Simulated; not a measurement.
AlBNH$_{5}$OF$_{2}$: geometry relaxation (part 1 of 2)

System: AlBNH$_{5}$OF$_{2}$.
Method: RKS PBE/def2-SVP.

The input holds or restrains some coordinates. It belongs to a series of runs on one base structure; here: pulled along the bonds that form and break, towards end B. Figures and captions count atoms from 1; the log counts them from 0 in places.

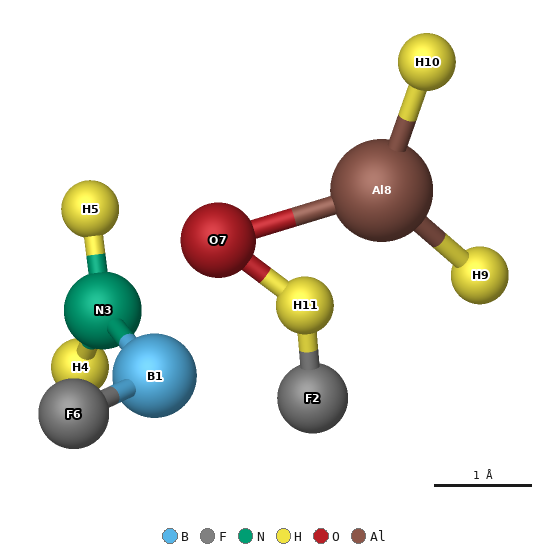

**Figure 1.** The starting structure (ball-and-stick view, seen at a tilt; atoms are numbered from 1 in the order of the input). Sticks mark near contacts.

Input file
```yaml
crystal:
  periodic: [false, false, false]
  atoms:
    - { symbol: B, position_ang: [0.0, 0.0, 0.0] }
    - { symbol: F, position_ang: [0.0, 0.0, 1.67] }
    - { symbol: "N", position_ang: [1.3423, 0.0, -0.775] }
    - { symbol: H, position_ang: [1.8089, -0.9179, -1.0268] }
    - { symbol: H, position_ang: [1.7937, 0.9179, -1.0532] }
    - { symbol: F, position_ang: [-1.1431, 0.0, -0.66] }
    - { symbol: O, position_ang: [0.0766, 1.621, 0.5392] }
    - { symbol: Al, position_ang: [0.7098, 2.1426, 2.1189] }
    - { symbol: H, position_ang: [1.2046, 1.0815, 3.1499] }
    - { symbol: H, position_ang: [0.7698, 3.6608, 2.4724] }
    - { symbol: H, position_ang: [0.0485, 1.0264, 1.5024] }
basis:
  gaussian: { orbitals: def2-SVP }
hamiltonian:
  xc: pbe
relax:
  f_tol: 0.15
  max_steps: 25
  restrain:
    - { distance: [0, 6], at: 1.41, k: 30.0 }
    - { distance: [10, 1], at: 0.92, k: 30.0 }
    - { distance: [0, 1], at: 2.52, k: 30.0 }
    - { distance: [10, 6], at: 2.21, k: 30.0 }
```

Run on 4 threads of Arm Neoverse V1, 24 GiB of memory available, shared host.

Launched with:
```bash
dft run input.yaml --threads 4 --pin off --max-ram 5120MiB --backend cpu --events-out ev --progress --plain --runs-dir out
```

Log
```
The last accepted step is kept in [file] (removed where the run ends without a failure and the disk answers)
Engine: dft, aarch64-unknown-linux-gnu
Functional definition: PBE
  parameter kappa = 0.804
  parameter beta = 0.06672455060314922
  exchange = pbe_x(kappa = kappa, mu = beta*pi^2/3)
  correlation = pbe_c(beta = beta)
1248 factors; their error is unknown
mean field evaluation 1: about -16288.6044 eV, gradient 8.2e1 eV
mean field evaluation 2: about -16185.9323 eV, gradient 2.0e2 eV
mean field evaluation 4: about -16300.6444 eV, gradient 2.1e1 eV
mean field evaluation 8: about -16301.4087 eV, gradient 1.5e-1 eV
mean field evaluation 16: about -16301.3487 eV, gradient 1.9e-3 eV
mean field -16301.34870534 eV, -599.0635154701 hartree, gradient 4.2e-5 eV, S^2 0.000000; 0 other end points of the search recorded, 0 dependent functions left out
the calculation of the forces begins
reference -16301.34875044 eV, -599.0635171276 hartree; 28, 28 occupied and 85, 85 virtual orbitals, 1248 factors
relax step   1: F+E_penalty+E_count = -16301.34870534 eV  Δ(F+E_penalty+E_count) = +0.000e0 eV  max|allowed force component| = 8.961e0 eV/Å  E_restraint = 29.82965322 eV  max|allowed force component, restraints' pulls added| = 3.088e1 eV/Å  Δτ_max = 0.0000 Å  (29 SCF iters, accepted)
  distance B 0 - O 6 = 1.7100 Å
  distance H 10 - F 1 = 1.0411 Å
  distance B 0 - F 1 = 1.6700 Å
  distance H 10 - O 6 = 1.1323 Å
these checks for a lower state are left out or cut short: starts, cluster_reference, orbital_swaps, neighbouring_geometries, increment
1248 factors; their error is unknown
mean field -16303.07545192 eV, -599.1269722366 hartree, gradient 1.5e-5 eV, S^2 0.000000; 0 other end points of the search recorded, 0 dependent functions left out
[... from here on the field's lines of each further geometry are left out, up to the last ...]
relax step   2: F+E_penalty+E_count = -16303.07545192 eV  Δ(F+E_penalty+E_count) = -1.727e0 eV  max|allowed force component| = 4.583e0 eV/Å  E_restraint = 14.06468104 eV  max|allowed force component, restraints' pulls added| = 1.926e1 eV/Å  Δτ_max = 0.1947 Å  (35 SCF iters, accepted)
relax step   3: F+E_penalty+E_count = -16304.02112782 eV  Δ(F+E_penalty+E_count) = -9.457e-1 eV  max|allowed force component| = 3.701e0 eV/Å  E_restraint = 4.37969011 eV  max|allowed force component, restraints' pulls added| = 1.020e1 eV/Å  Δτ_max = 0.1947 Å  (36 SCF iters, accepted)
relax step   4: F+E_penalty+E_count = -16304.72780968 eV  Δ(F+E_penalty+E_count) = -7.067e-1 eV  max|allowed force component| = 3.205e0 eV/Å  E_restraint = 0.49590183 eV  max|allowed force component, restraints' pulls added| = 3.785e0 eV/Å  Δτ_max = 0.1947 Å  (36 SCF iters, accepted)
relax step   5: F+E_penalty+E_count = -16305.68808961 eV  Δ(F+E_penalty+E_count) = -9.603e-1 eV  max|allowed force component| = 2.480e0 eV/Å  E_restraint = 0.02667558 eV  max|allowed force component, restraints' pulls added| = 1.992e0 eV/Å  Δτ_max = 0.1944 Å  (30 SCF iters, accepted)
relax step   6: F+E_penalty+E_count = -16306.37111958 eV  Δ(F+E_penalty+E_count) = -6.830e-1 eV  max|allowed force component| = 9.908e-1 eV/Å  E_restraint = 0.03528387 eV  max|allowed force component, restraints' pulls added| = 1.557e0 eV/Å  Δτ_max = 0.1943 Å  (29 SCF iters, accepted)
relax step   7: F+E_penalty+E_count = -16306.62922062 eV  Δ(F+E_penalty+E_count) = -2.581e-1 eV  max|allowed force component| = 5.731e-1 eV/Å  E_restraint = 0.01227389 eV  max|allowed force component, restraints' pulls added| = 6.899e-1 eV/Å  Δτ_max = 0.2000 Å  (29 SCF iters, accepted)
relax step   8: F+E_penalty+E_count = -16306.74188114 eV  Δ(F+E_penalty+E_count) = -1.127e-1 eV  max|allowed force component| = 1.182e0 eV/Å  E_restraint = 0.03363512 eV  max|allowed force component, restraints' pulls added| = 2.328e0 eV/Å  Δτ_max = 0.1920 Å  (34 SCF iters, accepted)
relax step   9: F+E_penalty+E_count = -16306.81768130 eV  Δ(F+E_penalty+E_count) = -7.580e-2 eV  max|allowed force component| = 1.014e0 eV/Å  E_restraint = 0.03945184 eV  max|allowed force component, restraints' pulls added| = 2.074e0 eV/Å  Δτ_max = 0.1952 Å  (31 SCF iters, accepted)
relax step  10: F+E_penalty+E_count = -16306.91899935 eV  Δ(F+E_penalty+E_count) = -1.013e-1 eV  max|allowed force component| = 5.205e-1 eV/Å  E_restraint = 0.00912029 eV  max|allowed force component, restraints' pulls added| = 2.251e-1 eV/Å  Δτ_max = 0.1998 Å  (28 SCF iters, accepted)
relax step  11: F+E_penalty+E_count = -16306.97056200 eV  Δ(F+E_penalty+E_count) = -5.156e-2 eV  max|allowed force component| = 7.080e-1 eV/Å  E_restraint = 0.01108433 eV  max|allowed force component, restraints' pulls added| = 1.161e-1 eV/Å  Δτ_max = 0.2000 Å  (30 SCF iters, accepted)
relax step  12: F+E_penalty+E_count = -16306.98442699 eV  Δ(F+E_penalty+E_count) = -1.386e-2 eV  max|allowed force component| = 1.100e0 eV/Å  E_restraint = 0.06287996 eV  max|allowed force component, restraints' pulls added| = 2.228e0 eV/Å  Δτ_max = 0.1920 Å  (34 SCF iters, rejected (line search))
relax step  13: F+E_penalty+E_count = -16306.99499716 eV  Δ(F+E_penalty+E_count) = -2.444e-2 eV  max|allowed force component| = 8.365e-1 eV/Å  E_restraint = 0.01904183 eV  max|allowed force component, restraints' pulls added| = 5.970e-1 eV/Å  Δτ_max = 0.0936 Å  (30 SCF iters, accepted)
relax step  14: F+E_penalty+E_count = -16307.01280859 eV  Δ(F+E_penalty+E_count) = -1.781e-2 eV  max|allowed force component| = 7.911e-1 eV/Å  E_restraint = 0.01893971 eV  max|allowed force component, restraints' pulls added| = 4.581e-1 eV/Å  Δτ_max = 0.1000 Å  (28 SCF iters, accepted)
relax step  15: F+E_penalty+E_count = -16307.04056768 eV  Δ(F+E_penalty+E_count) = -2.776e-2 eV  max|allowed force component| = 8.090e-1 eV/Å  E_restraint = 0.01999022 eV  max|allowed force component, restraints' pulls added| = 3.460e-1 eV/Å  Δτ_max = 0.1466 Å  (28 SCF iters, accepted)
relax step  16: F+E_penalty+E_count = -16307.07519045 eV  Δ(F+E_penalty+E_count) = -3.462e-2 eV  max|allowed force component| = 8.220e-1 eV/Å  E_restraint = 0.02432668 eV  max|allowed force component, restraints' pulls added| = 3.098e-1 eV/Å  Δτ_max = 0.1954 Å  (28 SCF iters, accepted)
relax step  17: F+E_penalty+E_count = -16307.11592909 eV  Δ(F+E_penalty+E_count) = -4.074e-2 eV  max|allowed force component| = 1.012e0 eV/Å  E_restraint = 0.03836661 eV  max|allowed force component, restraints' pulls added| = 1.091e0 eV/Å  Δτ_max = 0.1952 Å  (30 SCF iters, accepted)
relax step  18: F+E_penalty+E_count = -16307.21635850 eV  Δ(F+E_penalty+E_count) = -1.004e-1 eV  max|allowed force component| = 1.134e0 eV/Å  E_restraint = 0.05462760 eV  max|allowed force component, restraints' pulls added| = 1.471e0 eV/Å  Δτ_max = 0.1914 Å  (30 SCF iters, accepted)
relax step  19: F+E_penalty+E_count = -16307.36781589 eV  Δ(F+E_penalty+E_count) = -1.515e-1 eV  max|allowed force component| = 1.291e0 eV/Å  E_restraint = 0.04414990 eV  max|allowed force component, restraints' pulls added| = 4.818e-1 eV/Å  Δτ_max = 0.1952 Å  (30 SCF iters, accepted)
relax step  20: F+E_penalty+E_count = -16307.54401295 eV  Δ(F+E_penalty+E_count) = -1.762e-1 eV  max|allowed force component| = 1.367e0 eV/Å  E_restraint = 0.08820887 eV  max|allowed force component, restraints' pulls added| = 1.571e0 eV/Å  Δτ_max = 0.1954 Å  (35 SCF iters, accepted)
relax step  21: F+E_penalty+E_count = -16307.55010004 eV  Δ(F+E_penalty+E_count) = -6.087e-3 eV  max|allowed force component| = 2.562e0 eV/Å  E_restraint = 0.04025631 eV  max|allowed force component, restraints' pulls added| = 1.243e0 eV/Å  Δτ_max = 0.1380 Å  (28 SCF iters, accepted)
relax step  22: F+E_penalty+E_count = -16307.59948453 eV  Δ(F+E_penalty+E_count) = -4.938e-2 eV  max|allowed force component| = 1.778e0 eV/Å  E_restraint = 0.07372865 eV  max|allowed force component, restraints' pulls added| = 3.749e-1 eV/Å  Δτ_max = 0.0596 Å  (28 SCF iters, accepted)
relax step  23: F+E_penalty+E_count = -16307.60547432 eV  Δ(F+E_penalty+E_count) = -5.990e-3 eV  max|allowed force component| = 2.325e0 eV/Å  E_restraint = 0.07082131 eV  max|allowed force component, restraints' pulls added| = 4.501e-1 eV/Å  Δτ_max = 0.2000 Å  (28 SCF iters, accepted)
the calculation of the forces begins
reference -16307.61637378 eV, -599.2938480369 hartree; 28, 28 occupied and 85, 85 virtual orbitals, 1248 factors
relax step  24: F+E_penalty+E_count = -16307.61633018 eV  Δ(F+E_penalty+E_count) = -1.086e-2 eV  max|allowed force component| = 2.199e0 eV/Å  E_restraint = 0.07514068 eV  max|allowed force component, restraints' pulls added| = 1.170e-1 eV/Å  Δτ_max = 0.0364 Å  (29 SCF iters, accepted)
  distance B 0 - O 6 = 1.3660 Å
  distance H 10 - F 1 = 0.9615 Å
  distance B 0 - F 1 = 2.5535 Å
  distance H 10 - O 6 = 2.2251 Å
1248 factors; their error is unknown
mean field evaluation 192: about -16307.3508 eV, gradient 1.3e1 eV
```

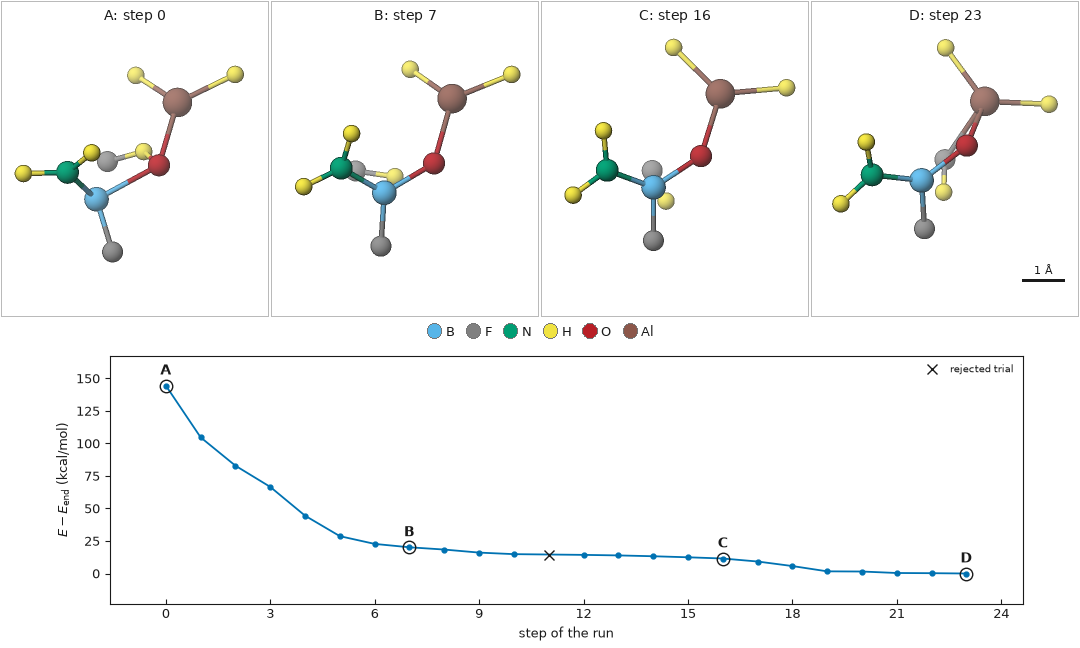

**Figure 2.** Frames of the restrained relaxation (ball-and-stick view, seen at a tilt) above the curves, on which the letters mark them (the first geometry is step 0 here and step 1 in the log).

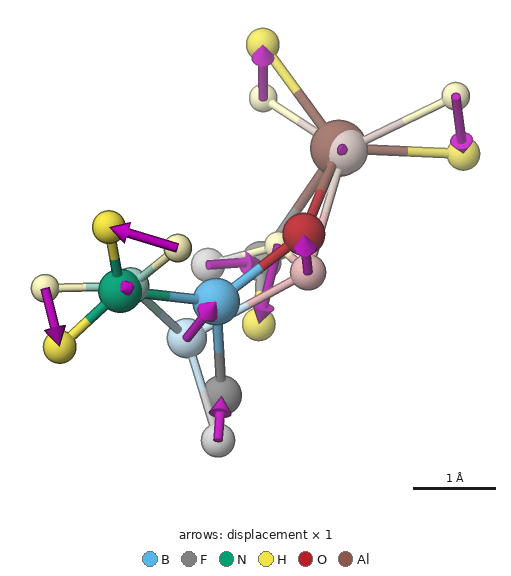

**Figure 3.** Start (faint) and end (solid) with the displacements as pink arrows, at true length (ball-and-stick view, seen at a tilt). The two geometries are laid on each other by the best rigid fit. The largest move after the best rigid fit is that of H11, 1.08 Å. Largest moves by element: H 1.08 Å, B 0.85 Å, F 0.79 Å, O 0.64 Å, N 0.19 Å, Al 0.11 Å. Distances before and after: O7–H11 1.132 → 2.225 Å, B1–O7 1.710 → 1.366 Å, F2–Al8 2.301 → 1.988 Å, B1–N3 1.550 → 1.401 Å. Bonds break: O7–H11 (1.13 → 2.23 Å). Among the angles that change: N3–B1–O7 96.8° → 128.6°, F6–B1–O7 101.3° → 116.3°, O7–Al8–H10 120.0° → 114.2°. Over 23 geometry steps the energy falls by 144.5 kcal/mol. The largest force component goes from 9 to 2.2 eV/Å. The line search rejected the trial step at point 11 (counted from 0) and went back. (Atoms are counted from 1 in the order of the input.)

```
mean field -16307.61633018 eV, -599.2938464348 hartree, gradient 1.9e-5 eV, S^2 0.000000; 1 other end points of the search recorded, 0 dependent functions left out
the calculation of the forces begins
reference -16307.61637378 eV, -599.2938480369 hartree; 28, 28 occupied and 85, 85 virtual orbitals, 1248 factors
Total energy: -16307.61637378 eV, -599.2938480369 hartree
Atom 0 at     0.448599     0.626703    -0.200377 Å, force     0.317957     1.329604    -0.314967 eV/Å
Atom 1 at    -0.335945     0.425397     2.221285 Å, force     0.185835     0.047648     2.199049 eV/Å
Atom 2 at     1.402182    -0.085767    -0.939540 Å, force     0.008065    -0.037675    -0.053717 eV/Å
Atom 3 at     1.217554    -0.978885    -1.393754 Å, force    -0.011074     0.016640     0.016407 eV/Å
Atom 4 at     2.326499     0.301431    -1.114067 Å, force     0.053186     0.018345    -0.003275 eV/Å
Atom 5 at    -0.808899    -0.026933    -0.047982 Å, force     0.017827     0.022649    -0.003155 eV/Å
Atom 6 at     0.570717     1.850025     0.395011 Å, force     0.203764    -0.955815    -0.830209 eV/Å
Atom 7 at     0.694520     2.123854     2.147002 Å, force     0.040000     0.058117    -0.036385 eV/Å
Atom 8 at     2.083884     1.703646     2.823003 Å, force    -0.050046     0.017986     0.007630 eV/Å
Atom 9 at    -0.261193     3.277645     2.697452 Å, force     0.009430    -0.028733     0.025197 eV/Å
Atom 10 at    -0.726816     0.315186     1.349767 Å, force    -0.774944    -0.488766    -1.006575 eV/Å
Dipole moment:     0.143564    -0.525870    -0.432165 e Å
```

Trajectory as extended XYZ (Å, eV, eV/Å), 24 frames, from step=1 to step=24
```
11
Properties=species:S:1:pos:R:3:forces:R:3 step=1 energy=-16301.34871
B     0.0000    0.0000    0.0000    3.6299   5.3910  -1.6031
F     0.0000    0.0000    1.6700   -1.1834  -8.9607   1.8611
N     1.3423    0.0000   -0.7750   -0.9721  -1.9051   1.1400
H     1.8089   -0.9179   -1.0268   -0.4441   1.6445   0.0703
H     1.7937    0.9179   -1.0532   -0.7235  -1.6096   0.6211
F    -1.1431    0.0000   -0.6600   -1.0463  -1.7615   0.5493
O     0.0766    1.6210    0.5392    0.5689   3.2764  -0.5340
Al    0.7098    2.1426    2.1189    2.7500   4.9235   1.4353
H     1.2046    1.0815    3.1499    0.3445   0.0194   0.4386
H     0.7698    3.6608    2.4724   -0.1142   0.5060  -0.0771
H     0.0485    1.0264    1.5024   -2.8097  -1.5241  -3.9014
11
Properties=species:S:1:pos:R:3:forces:R:3 step=2 energy=-16303.07545
B     0.0292    0.1504   -0.1202    2.4566   4.5831  -1.4725
F    -0.0108   -0.0892    1.8399   -0.8685  -2.6460   0.0556
N     1.3487   -0.0090   -0.7840   -1.0865  -1.0082   0.8967
H     1.8047   -0.9086   -1.0266   -0.3079   0.8663  -0.1474
H     1.7942    0.8952   -1.0500   -0.1630  -1.0746   0.4420
F    -1.1650   -0.0261   -0.6736   -0.3045  -1.3365   0.6743
O     0.1020    1.6801    0.4109    0.2714  -0.7115   2.1705
Al    0.7238    2.1673    2.0913    1.9728   3.3632  -0.1499
H     1.2099    1.0901    3.1527    0.3560   0.3900   0.1790
H     0.7675    3.6742    2.4698   -0.1237   0.5940  -0.1293
H     0.0070    0.9078    1.6277   -2.2025  -3.0198  -2.5189
11
Properties=species:S:1:pos:R:3:forces:R:3 step=3 energy=-16304.02113
B     0.0578    0.2908   -0.2427    0.8129   3.7014  -0.7965
F    -0.0285   -0.1461    1.9666   -0.7772  -2.6512   0.2979
N     1.3473   -0.0136   -0.7833   -0.2434  -0.4513   0.2223
H     1.7980   -0.9023   -1.0278   -0.3147   0.4176  -0.2577
H     1.7954    0.8819   -1.0454    0.2825  -0.8543   0.3114
F    -1.1677   -0.0421   -0.6658    0.2008  -0.9304   0.5688
O     0.1287    1.7135    0.2899    0.2402  -0.9891   2.9118
Al    0.7393    2.1915    2.0671    1.1308   1.7612  -1.5979
H     1.2158    1.1004    3.1523    0.2736   0.5778  -0.0899
H     0.7656    3.6846    2.4663   -0.1254   0.7146  -0.1369
H    -0.0405    0.7737    1.7607   -1.4802  -1.2962  -1.4333
11
Properties=species:S:1:pos:R:3:forces:R:3 step=4 energy=-16304.72781
B     0.0782    0.4280   -0.3311   -0.2801   1.3972  -0.3136
F    -0.0607   -0.2485    2.0457   -0.4809  -3.1358   0.3131
N     1.3493   -0.0116   -0.7798    0.0058   0.0566  -0.0262
H     1.7826   -0.8982   -1.0361   -0.3723   0.1499  -0.2844
H     1.8163    0.8650   -1.0400    0.7153  -0.6042   0.1275
F    -1.1549   -0.0554   -0.6401    0.7667  -0.1987   0.4712
O     0.1555    1.7538    0.2057    0.1779  -0.0402   3.2053
Al    0.7648    2.2180    2.0196    0.5001   0.7131  -2.1463
H     1.2236    1.1245    3.1402    0.0617   0.5543  -0.4170
H     0.7617    3.7083    2.4588   -0.0999   0.5877  -0.2076
H    -0.1052    0.6484    1.8949   -0.9944   0.5202  -0.7220
```
